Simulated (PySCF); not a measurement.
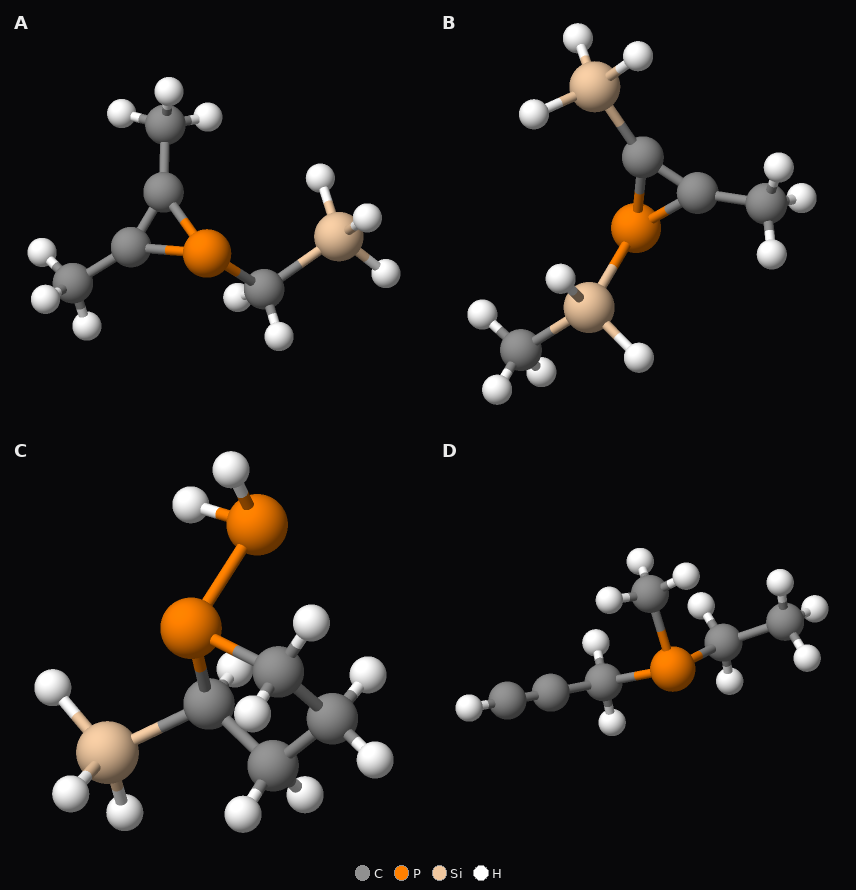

Source: calculation with PySCF.

Which panel belongs to which SMILES?
(1) [SiH3][C@@H]1CCCP1P
(2) C[SiH2]P1C(C)=C1[SiH3]
(3) C#CCP(C)CC
(4) CC1=C(C)P1C[SiH3]

A is (4), B is (2), C is (1), D is (3).

Time and hardware: 4 timed runs behind this (inputs of 18 to 19 atoms) took 1.9 to 2.3 min of wall time each, on one thread (processor not recorded).
